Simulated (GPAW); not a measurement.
# Property calculation of AlH$_{2}$O

The run: property calculation of AlH$_{2}$O, multiplicity 2. Method and program: PBE/real-space grid, UKS, scalar-relativistic datasets (GPAW 26.7.0).

The geometry comes from this level: GFN2-xTB.

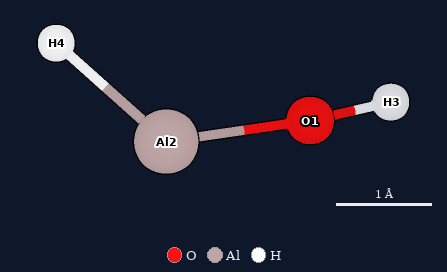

The structure as given in the input (ball-and-stick view, seen at a tilt; atoms are numbered from 1 in the order of the input). Sticks mark near contacts. Bond lengths as drawn: Al–H 1.58 Å, Al–O 1.65 Å and H–O 0.95 Å.

Input file (calc.py)
```python
import numpy as np
from ase import Atoms
from ase.units import Debye
from gpaw import GPAW

molecule = Atoms('OAlHH',
    positions=[[  0.228190,  -0.699360,   0.460150],
               [  0.213420,   0.901150,   0.074930],
               [  0.188420,  -1.634770,   0.621700],
               [ -0.630030,   1.432980,  -1.156780]])
molecule.center(vacuum=4.5)
molecule.set_initial_magnetic_moments([0.5, 0.5, 0.0, 0.0])

calc = GPAW(mode='fd',
            h=0.2,
            xc='PBE',
            occupations={'name': 'fermi-dirac', 'width': 0.02, 'fixmagmom': True},
            maxiter=100,
            symmetry='off',
            txt='-')
molecule.calc = calc

energy = molecule.get_potential_energy()
print(f'Energy = {energy:.5f} eV')
forces = molecule.get_forces()
print('Forces (eV/Ang)')
for symbol, f in zip(molecule.symbols, forces):
    print(f'{symbol:2} {f[0]:9.4f} {f[1]:9.4f} {f[2]:9.4f}')
dipole = molecule.get_dipole_moment() / Debye
print(f'Dipole                  {np.linalg.norm(dipole):.3f} D')
```

Hardware: 1 thread of Arm Neoverse V2, 24 GiB of memory available, shared host.

Run as:
```bash
python calc.py
```

Log
```
__  _  _
 | _ |_)|_||  |
 |__||  | ||/\| - 26.7.0

units:  Angstrom and eV
cores:  1
OpenMP: False

Versions:
  Python: 3.12.14
  ASE:    3.29.0
  Numpy:  2.5.5
  Scipy:  1.18.1
  Libxc:  7.0.0

        _gpaw.cpython-312-aarch64-linux-gnu.so

Input parameters:
  mode=FD(),
  h=0.2,
  maxiter=100,
  occupations=Occupations(name='fermi-dirac', width=0.02, fixmagmom=True),
  symmetry=Symmetry(point_group=False, time_reversal=False),
  xc=XC(name='PBE')

Diagonalizing LCAO Hamiltonian
Converting LCAO to fd mode
        .-----------------------.
       /|                       |
      / |                       |
     /  |                       |
    /   |                       |
   /    |                       |
  /     |                       |
 *      |                       |
 |      |                       |
 |      |        OAl            |
 |      |       HH              |
 |      |                       |
 |      |                       |
 |      .-----------------------.
 |     /                       /
 |    /                       /
 |   /                       /
 |  /                       /
 | /                       /
 |/                       /
 *-----------------------*

Atoms  # Å, Bohr magnetons
|   | symbol |        x |        y |        z |    initial magnetic moments |
|---|--------|----------|----------|----------|-----------------------------|
| 0 |      O | 5.358220 | 5.435410 | 6.116930 | ( 0.0000,  0.0000,  0.5000) |
| 1 |     Al | 5.343450 | 7.035920 | 5.731710 | ( 0.0000,  0.0000,  0.5000) |
| 2 |      H | 5.318450 | 4.500000 | 6.278480 | ( 0.0000,  0.0000,  0.0000) |
| 3 |      H | 4.500000 | 7.567750 | 4.500000 | ( 0.0000,  0.0000,  0.0000) |

Unit cell  # Å
| periodic |        x |         y |         z |   lengths |    angles |
|----------|----------|-----------|-----------|-----------|-----------|
|       no | 9.858220 |  0.000000 |  0.000000 |  9.858220 | 90.000000 |
|       no | 0.000000 | 12.067750 |  0.000000 | 12.067750 | 90.000000 |
|       no | 0.000000 |  0.000000 | 10.778480 | 10.778480 | 90.000000 |

Number of symmetries: 1
Symmetry operations  # r_c * U_cc + t_c -> r_c
|   | kind |            matrix            |
|---|------|------------------------------|
| 0 |  E   |  1, 0, 0,  0, 1, 0,  0, 0, 1 |

BZ-sampling:
  Number of BZ points: 1
  Number of IBZ points: 1

  Monkhorst-Pack size: [1, 1, 1]
  Monkhorst-Pack shift: [0, 0, 0]

K-points  # in reciprocal-cell coordinates
|   |                                coordinates |     weight |
|---|--------------------------------------------|------------|
| 0 | (  0.00000000,   0.00000000,   0.00000000) | 1.00000000 |

Uniform wave function grid shape: (np.int64(47), np.int64(59), np.int64(51))
Spin-components: 2 (collinear spins)
Bands:           10
Projectors:      16
Spin-degeneracy: 1
Datatype:        float64

  Storage: CPU
  Wave functions: 22_627_680 bytes (22_627_680 per core)

Parallelization:
  kpt:    1
  domain: 1
  band:   1

Density:
  Valence electrons: 11.0
  Components: 2
  Grid points: [48 60 52]
  Charge: 0.0  # |e|

Potential:
  Grid points: [48 60 52]

species:
  O:
    name:    Oxygen
    Z:       8.0
    valence: 6
    core:    2
    charge:  0.0  # [|e|]
    file:    O.PBE.gz
    compensation charges:
      type: gauss
      rc: 0.21  # [Å]
      lmax: 2
    cutoffs:
      filter: 1.17  # [Å]
      core: 0.83  # [Å]
    projectors
    | kind |    occ | energy [eV] | rcut [Å] |
    |------|--------|-------------|----------|
    |   2s |  2.000 |     -23.961 |    0.688 |
    |   2p |  4.000 |      -9.029 |    0.598 |
    |    s |        |       3.251 |    0.688 |
    |    p |        |      18.182 |    0.598 |
    |    d |        |       0.000 |    0.619 |

    Using partial waves for O as LCAO basis

  Al:
    name:    Aluminium
    Z:       13.0
    valence: 3
    core:    10
    charge:  0.0  # [|e|]
    file:    Al.PBE.gz
    compensation charges:
      type: gauss
      rc: 0.34  # [Å]
      lmax: 2
    cutoffs:
      filter: 1.91  # [Å]
      core: 2.36  # [Å]
    projectors
    | kind |    occ | energy [eV] | rcut [Å] |
    |------|--------|-------------|----------|
    |   3s |  2.000 |      -7.753 |    1.085 |
    |   3p |  1.000 |      -2.712 |    1.085 |
    |    s |        |      19.459 |    1.085 |
    |    p |        |      24.499 |    1.085 |
    |    d |        |       0.000 |    1.085 |

    Using partial waves for Al as LCAO basis

  H:
    name:    Hydrogen
    Z:       1.0
    valence: 1
    core:    0
    charge:  0.0  # [|e|]
    file:    H.PBE.gz
    compensation charges:
      type: gauss
      rc: 0.15  # [Å]
      lmax: 2
    cutoffs:
      filter: 0.85  # [Å]
      core: 0.53  # [Å]
    projectors
    | kind |    occ | energy [eV] | rcut [Å] |
    |------|--------|-------------|----------|
    |   1s |  1.000 |      -6.494 |    0.476 |
    |    s |        |      20.717 |    0.476 |
    |    p |        |       0.000 |    0.476 |

    Using partial waves for H as LCAO basis

Reference energy: -8669.255891  # eV

eigensolver:
  PPCG
  Converge bands: occupied
  niter=2

density mixing:
  MSR1-Mixer
  Pratt-step length: 0.05
  Maximum mixing coefficient: 0.75
  Old densities: 10
  SVD Regularization: 0.005
  Good broyden scale: 1.0
  Trust region scale: 1.0
  Backstep threshold: 4.0
  History deletion threshold: 6.0
  Fourier metric: weight=20.0, sigma=0.015

occupation numbers:
  Fixed magnetic moment: 1.000
  Fermi-Dirac:
    width: 0.0200  # eV

FastPoissonSolver using
    Stencil: 6*3+1=19 point O(h^6) finite-difference Laplacian
    FFT axes: []
    FST axes: [np.int64(0), np.int64(2), np.int64(1)]

xc functional:
  name: PBE with 2 nearest neighbor stencil
interpolation: tri-quintic # 5. degree polynomial

Initialization done in: 1.107 s

convergence criteria:
- Maximum [total energy] change in last 3 cyles: 0.0005 eV / valence electron
- Maximum integral of absolute [dens]ity change: 0.0001 electrons / valence electron
- Maximum integral of absolute [eigenst]ate change: 4e-08 eV^2 / valence electron
maximum number of iterations: 100

SCF iterations
|iter     |     time |      energy | eigst |  dens |  magmom |
|---------|----------|-------------|-------|-------|---------|
|iter:   1| 00:00:02 |  -19.082351 | +0.95 |       |  +0.9782|
|iter:   2| 00:00:03 |  -18.459948 | -0.11 | -0.43 |  +0.9793|
|iter:   3| 00:00:04 |  -16.578901 | +0.35 | -0.47 |  +0.9905|
|iter:   4| 00:00:05 |  -16.619520 | -0.27 | -0.92 |  +0.9950|
|iter:   5| 00:00:06 |  -16.640706 | -1.26 | -1.19 |  +0.9988|
|iter:   6| 00:00:07 |  -16.644224 | -1.97 | -1.73 |  +0.9999|
|iter:   7| 00:00:08 |  -16.644679c| -2.73 | -2.30 |  +1.0001|
|iter:   8| 00:00:09 |  -16.644725c| -3.49 | -2.83 |  +1.0000|
|iter:   9| 00:00:10 |  -16.644736c| -4.10 | -3.22 |  +1.0000|
|iter:  10| 00:00:10 |  -16.644737c| -4.75 | -3.64 |  +1.0000|
|iter:  11| 00:00:11 |  -16.644738c| -5.60 | -4.27c|  +1.0000|
|iter:  12| 00:00:13 |  -16.644738c| -6.21 | -4.64c|  +1.0000|
|iter:  13| 00:00:14 |  -16.644738c| -7.04 | -5.04c|  +1.0000|
|iter:  14| 00:00:14 |  -16.644738c| -7.64c| -5.47c|  +1.0000|

Converged in 14 steps
SCF loop duration: 13.065 s (0.933 s/step)
Energy contributions relative to reference atoms: (reference = -8669.255891)

Energy contributions:
  Kinetic:          23.131971
  Coulomb:         -23.223650
  Zero:              0.694023
  External:          0.000000
  Xc:              -17.247082
  Entropy:          -0.000000
  Spinorbit:         0.000000
  ----------------------------
  Free energy:     -16.644738
  Extrapolated:    -16.644738

dipole moment: (0.006907, -0.205677, 0.050771)  # |e|*Ang

Total magnetic moment: (0.000000, 0.000000, 1.000000)

Local magnetic moments
|        x |        y |        z |
|----------|----------|----------|
| 0.000000 | 0.000000 | 0.024863 |  # O    0
| 0.000000 | 0.000000 | 0.194731 |  # Al   1
| 0.000000 | 0.000000 | 0.003260 |  # H    2
| 0.000000 | 0.000000 | 0.057020 |  # H    3

Fermi levels: -3.345, -4.970
Eigenvalues  # (at kpt = [0.000, 0.000, 0.000])
| band index |      eig [eV] | occ [0-1] |      eig [eV] | occ [0-1] |
|------------|---------------|-----------|---------------|-----------|
|          0 |       -24.292 |     1.000 |       -24.241 |     1.000 |
|          1 |       -13.377 |     1.000 |       -13.285 |     1.000 |
|          2 |        -8.825 |     1.000 |        -8.413 |     1.000 |
|          3 |        -7.938 |     1.000 |        -7.902 |     1.000 |
|          4 |        -7.810 |     1.000 |        -7.593 |     1.000 |
|          5 |        -4.389 |     1.000 |        -2.790 |     0.000 |
|          6 |        -1.981 |     0.000 |        -1.314 |     0.000 |
|          7 |        -0.738 |     0.000 |        -0.518 |     0.000 |
|          8 |         0.584 |     0.000 |         0.870 |     0.000 |
|          9 |         0.876 |     0.000 |         1.487 |     0.000 |

Gap: 1.599 eV
Transition (v -> c):
  (s=0, k=0, n=5, [0.00, 0.00, 0.00]) -> (s=1, k=0, n=5, [0.00, 0.00, 0.00])
No difference between direct/indirect transitions
vacuum-level: 0.000  # V
Energy = -16.64474 eV

Forces  # eV/Ang
|        x |        y |        z |
|----------|----------|----------|
| -0.04773 | -0.79077 |  0.17185 |  # O    0
|  0.31621 |  1.10402 |  0.18192 |  # Al   1
| -0.03977 | -0.38196 |  0.06267 |  # H    2
| -0.29830 |  0.07382 | -0.40814 |  # H    3

Force computation time: 0.038  # s
Forces (eV/Ang)
O    -0.0477   -0.7908    0.1718
Al    0.3162    1.1040    0.1819
H    -0.0398   -0.3820    0.0627
H    -0.2983    0.0738   -0.4081
Dipole                  1.018 D
```

Summary

```json
{"quantity": "outcome", "value": "converged"}
{"quantity": "energy relative to the program's reference atoms", "value": "−16.6447 eV"}
{"quantity": "largest force", "value": "1.163 eV/Å"}
{"quantity": "dipole moment", "value": "1.02 D"}
{"quantity": "wall time", "value": "15 s"}
{"quantity": "peak memory", "value": "0.52 GiB"}
```
